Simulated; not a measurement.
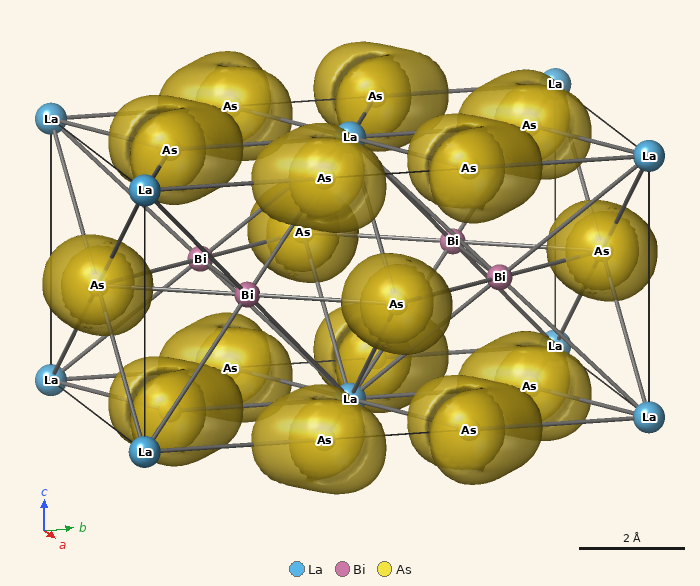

The picture shows: LaBi₂As₃. Isosurface of the ELF at 0.6 (yellow), seen slightly off an axis. Core shells and regions of very low density are left out. Sticks mark near contacts.

Space group Cmmm; a cell that goes back to a database of computed crystals (as listed there, or changed since), not necessarily the ambient phase; started from the LaAl2Cu3-65 prototype, which need not be the ambient phase; not relaxed (largest force 0.3 eV/Å).

Theory: DFT, r2SCAN+rVV10, plane waves, PAW.

In a PAW calculation such maps are meaningful between the atoms, not at the nuclei.

### What do the ELF domains correspond to?

The surface consists of six regions wrapped around As (the valence shell of each), counted in one cell of 12 atoms. Regions shared between cells count once.

Values along some short contacts:
Bi–As (2.95 Å): the ELF is about 0.30 at the midpoint. Bi–Bi (3.12 Å): the ELF is about 0.30 at the midpoint: no localised pair shows between them.

Time and hardware: the r2SCAN+rVV10 single point behind this (6 atoms in its input) needed 95 s (wall time) on 2 threads of Intel Xeon at 2.5 GHz (Skylake/Cascade Lake), with a peak memory of 1.2 GiB. The host was shared, so the time is rough. The program was a development build.
